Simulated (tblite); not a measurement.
# C5H13B: the cost of one run

Programs: tblite 0.8.0 and PySCF 2.14.0, with density-fitted response routines of our own. Each step states its level of theory. These are calculated values for one molecule in the gas phase, unless marked as measured. Atoms are numbered from 0 throughout.

**1. The molecule as given**

19 atoms, charge 0, multiplicity 1; geometry from: force field or distance geometry start.

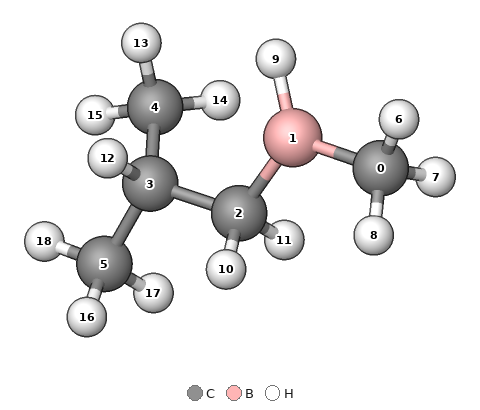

As it starts; carbon grey, boron pink, hydrogen white, atoms numbered.

**2. Optimising the geometry with GFN2-xTB**

What the job is given:

```
{"job": {"kind": "relax", "xc": "GFN2-xTB", "basis": "xTB"}, "charge": 0, "multiplicity": 1}
C      2.940900     0.542000     0.475100
B      1.415400     0.181500     0.771400
C      0.421100     0.214900    -0.434700
C     -0.952400    -0.314500    -0.144200
C     -1.694000     0.372600     0.953400
C     -1.787600    -0.267600    -1.408400
H      3.604200     0.159300     1.240400
H      2.965100     1.672600     0.400800
H      3.291700     0.182100    -0.504600
H      1.088500    -0.001400     1.900700
H      0.880800    -0.400200    -1.254900
H      0.349200     1.278400    -0.786400
H     -0.814700    -1.386100     0.191400
H     -1.532700    -0.203700     1.890200
H     -1.404700     1.416500     1.130900
H     -2.789900     0.240500     0.729400
H     -1.378200    -0.933600    -2.189300
H     -1.743000     0.762900    -1.785300
H     -2.869400    -0.476600    -1.183400
```

On the command line:

```console
$ OMP_NUM_THREADS=1 python probes_run.py task.json out
```

One launch serves the whole session: the jobs run in the order shown.

**Question.** How long does this first job take on 1 thread of Arm Neoverse N1, shared host, and how much memory does it need?

About 1.2 s, with a peak of 0.18 GiB.
